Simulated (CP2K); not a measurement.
# DFTB2 run of CH4O (methanol)

Aim: the energy change on altering one bond length of CH4O (methanol) at DFTB2, from 2 runs. 

The results are computed with CP2K 2026.2.

1 further run of the same task is left out (it didn't finish).

### Step 1. The molecule

The species is CH4O (6 atoms), meant as a singlet with charge 0. As SMILES, `CO`. The shape is that of a PBE0-D4/def2-TZVP optimisation.

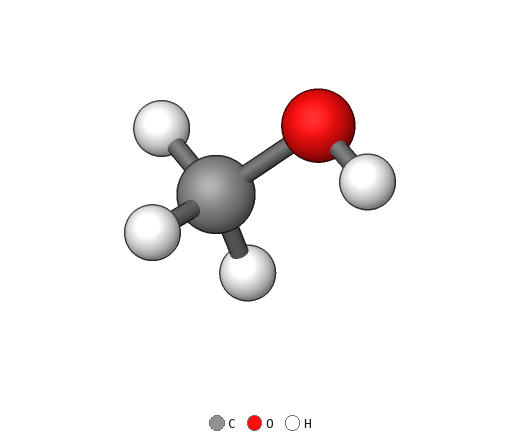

The structure, seen from a chosen angle (carbon grey, oxygen red, hydrogen white).

### Step 2. A single-point energy at DFTB2

Input file molecule.xyz:

```xyz
6

C     -0.088400    -0.207400    -0.275700
O     -0.165000     0.316500     1.030100
H     -0.864700    -0.968400    -0.360900
H      0.878800    -0.683600    -0.479200
H     -0.272700     0.554400    -1.043400
H      0.512100     0.988500     1.129100
```

Input file mol.inp:

```
&GLOBAL
   PROJECT_NAME mol
   RUN_TYPE ENERGY
   PRINT_LEVEL MEDIUM
&END GLOBAL

&FORCE_EVAL
   METHOD Quickstep
   &DFT
      &QS
         METHOD DFTB
         EPS_DEFAULT 1.0E-10
         &DFTB
            SELF_CONSISTENT T
            &PARAMETER
               PARAM_FILE_PATH DFTB/scc
               PARAM_FILE_NAME scc_parameter
               UFF_FORCE_FIELD uff_table
            &END PARAMETER
         &END DFTB
      &END QS
      &POISSON
         PERIODIC NONE
         POISSON_SOLVER ANALYTIC
      &END POISSON
      &SCF
         SCF_GUESS ATOMIC
         EPS_SCF 1.0E-06
         MAX_SCF 40
         &OT
            MINIMIZER DIIS
            PRECONDITIONER FULL_ALL
         &END OT
         &OUTER_SCF
            EPS_SCF 1.0E-06
            MAX_SCF 10
         &END OUTER_SCF
      &END SCF
      &PRINT
         &MOMENTS
            PERIODIC F
            REFERENCE COM
            MAX_MOMENT 1
         &END MOMENTS
         &MO_CUBES
            NLUMO 1
            NHOMO -1
            WRITE_CUBE F
         &END MO_CUBES
         &HIRSHFELD OFF
         &END HIRSHFELD
      &END PRINT
   &END DFT
   &SUBSYS
      &CELL
         ABC 9.7 10 10.2
         PERIODIC NONE
      &END CELL
      &TOPOLOGY
         COORD_FILE_NAME molecule.xyz
         COORD_FILE_FORMAT XYZ
         &CENTER_COORDINATES
         &END CENTER_COORDINATES
      &END TOPOLOGY
   &END SUBSYS
&END FORCE_EVAL
```

Command:

```sh
$ OMP_NUM_THREADS=1 cp2k.psmp -i mol.inp -o mol.out
```

What it wrote, shortened:

```text
CP2K| version string:                                       CP2K version 2026.2
[...]
 GLOBAL| Method name                                                        CP2K
[...]
 GLOBAL| Run type                                                         ENERGY
[...]
                             - Atoms:                                          6
[...]
                             - Spherical basis functions:                     12
[...]
 Number of electrons:                                                         14
[...]
     1 OT DIIS     0.15E+00    0.0     0.23409329        -6.0572009431 -6.06E+00
[...]
     9 OT DIIS     0.15E+00    0.0     0.00000028        -6.5278287027 -5.52E-11
  *** SCF run converged in     9 steps ***
[...]
 TB_DIPOLE| Moment [Debye]          0.89967707       0.45034349      -0.83946146
 TB_DIPOLE| Derivative [a.u.]       0.00000000       0.00000000       0.00000000
 *** WARNING in qs_scf_post_tb.F:608 :: Printing of MO cube files not ***
 *** implemented for TB methods.                                      ***
 ENERGY| Total FORCE_EVAL ( QS ) energy [hartree]             -6.527828702719407
[...]
```

Wall time 0.36 s (1 thread of Arm Neoverse V1, shared host).

### Step 3. The distorted shape at the same level

Input file molecule.xyz:

```xyz
6

C     -0.291520    -0.408990    -0.305399
O     -0.368120     0.114910     1.000401
H     -1.067820    -1.169990    -0.390599
H      0.675680    -0.885190    -0.508899
H     -0.475820     0.352810    -1.073099
H      0.512100     0.988500     1.129100
```

Input file molecule.inp:

```
&FORCE_EVAL
  METHOD QS
  &DFT
    &QS
      METHOD DFTB
      EPS_DEFAULT 1.0E-10
      &DFTB
        SELF_CONSISTENT T
        &PARAMETER
          PARAM_FILE_PATH DFTB/scc
          PARAM_FILE_NAME scc_parameter
          UFF_FORCE_FIELD uff_table
        &END
      &END
    &END
    &POISSON
      PERIODIC NONE
      POISSON_SOLVER ANALYTIC
    &END
    &SCF
      SCF_GUESS ATOMIC
      EPS_SCF 1.0E-06
      MAX_SCF 40
      &OT
        MINIMIZER DIIS
        PRECONDITIONER FULL_ALL
      &END
      &OUTER_SCF
        EPS_SCF 1.0E-06
        MAX_SCF 10
      &END
    &END
    &PRINT
      &MOMENTS
        PERIODIC F
        REFERENCE COM
        MAX_MOMENT 1
      &END
      &MO_CUBES
        NLUMO 1
        NHOMO -1
        WRITE_CUBE F
      &END
      &HIRSHFELD OFF
      &END
    &END
  &END
  # atoms, cell and kinds
  &SUBSYS
    &CELL
      ABC 9.7 10.2 10.2
      PERIODIC NONE
    &END
    &TOPOLOGY
      COORD_FILE_NAME molecule.xyz
      COORD_FILE_FORMAT XYZ
      &CENTER_COORDINATES
      &END
    &END
  &END
&END

&GLOBAL
  PROJECT molecule
  RUN_TYPE ENERGY
  PRINT_LEVEL MEDIUM
&END
```

Command:

```sh
$ OMP_NUM_THREADS=1 cp2k.psmp -i molecule.inp > molecule.out 2>&1
```

What it wrote, shortened:

```text
CP2K| version string:                                       CP2K version 2026.2
[...]
 GLOBAL| Method name                                                        CP2K
[...]
 GLOBAL| Run type                                                         ENERGY
[...]
                             - Atoms:                                          6
[...]
                             - Spherical basis functions:                     12
[...]
 Number of electrons:                                                         14
[...]
     1 OT DIIS     0.15E+00    0.0     0.23809141        -6.0193988280 -6.02E+00
[...]
     9 OT DIIS     0.15E+00    0.0     0.00000075        -6.4935913788 -5.51E-10
  *** SCF run converged in     9 steps ***
[...]
 TB_DIPOLE| Moment [Debye]          0.85807634       0.35928691      -0.95440960
 TB_DIPOLE| Derivative [a.u.]       0.00000000       0.00000000       0.00000000
 *** WARNING in qs_scf_post_tb.F:608 :: Printing of MO cube files not ***
 *** implemented for TB methods.                                      ***
 ENERGY| Total FORCE_EVAL ( QS ) energy [hartree]             -6.493591378848797
[...]
```

It took 0.36 s on 1 thread of Arm Neoverse V1, shared host.

### Step 4. Summary of results

Level: DFTB2.

| quantity | value |
| --- | --- |
| first shape: total energy | -6.52783 Eh |
| first shape: dipole moment (from atomic charges alone) | 1.31 D |
| distorted shape: total energy | -6.49359 Eh |
| distorted shape: dipole moment (from atomic charges alone) | 1.33 D |
| energy change with the O2–H6 bond stretched from 0.959 to 1.247 Å | 0.932 eV |

What this shows: With the O2–H6 bond stretched from 0.959 to 1.247 Å the energy rises by 0.93 eV (21.5 kcal/mol). The first shape isn't relaxed at this level, so the change isn't measured from a minimum. The dipole (first shape) comes from point charges on the atoms alone, without atomic dipoles, so it is partial. The dipole (distorted shape) comes from point charges on the atoms alone, without atomic dipoles, so it is partial.
